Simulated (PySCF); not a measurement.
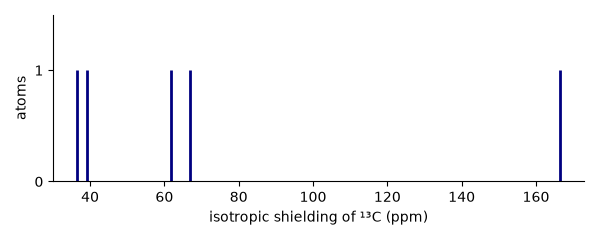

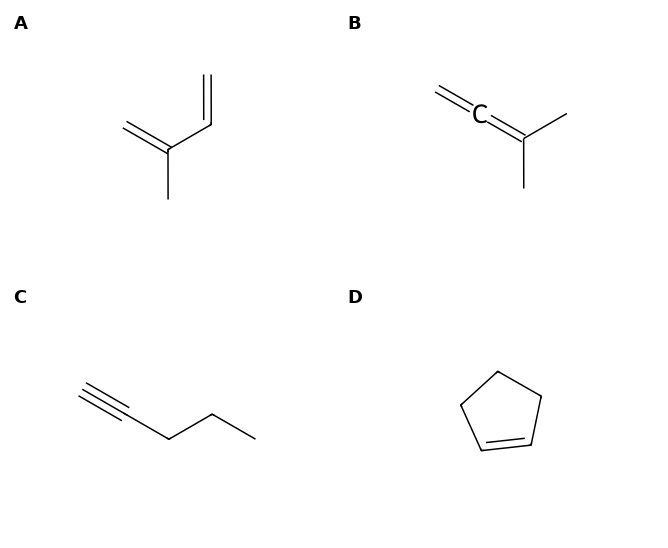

The sticks are computed shieldings of one of the molecules, for one fixed geometry (GFN2-xTB) with near-equal lines merged to their mean. Low shielding means a high chemical shift. Method: GIAO PBE0/pcSseg-1 NMR shielding, non-relativistic, gas phase (PySCF 2.14.0).

### Match the spectrum to a structure.

A, `C=CC(=C)C`. Its 5 C atoms give lines at 36.6, 39.2, 61.8, 67.0, 166.3 ppm.

Run times: 4 timed runs behind this (PBE0/pcSseg-1 NMR shielding; inputs of 13 atoms) took 8.6 to 12 s of wall time each, on one thread (processor not recorded).
